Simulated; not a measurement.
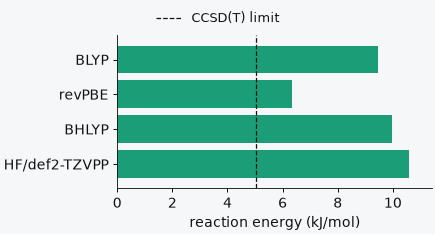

Electronic reaction energy of SiHOBrClF (O[Si](F)(Cl)Br) + HBr (Br) → SiHOBr₂F (O[Si](F)(Br)Br) + HCl (Cl) (SMILES in brackets) at several levels (functionals in def2-TZVPP unless a basis is named), isolated molecules at PBE0-D4 triple-zeta geometries, minima by their frequencies, no zero-point or thermal terms. The line is frozen-core CCSD(T) at the basis limit (MP2 extrapolated from triple and quadruple zeta, plus CCSD(T) less MP2 in a smaller set).

Question: Which level comes closest to the line (CCSD(T) limit), and which misses most?

Answer: Closest revPBE (6.4 kJ/mol), against 5.0 kJ/mol; farthest HF/def2-TZVPP (10.6 kJ/mol).

Question: What range do the values span, the line included?

Answer: From 5.0 kJ/mol (CCSD(T) limit) to 10.6 kJ/mol (HF/def2-TZVPP).

Note: no scalar relativity up to krypton; outer-core shells are correlated without core-valence functions, which makes the correlated values less sure.
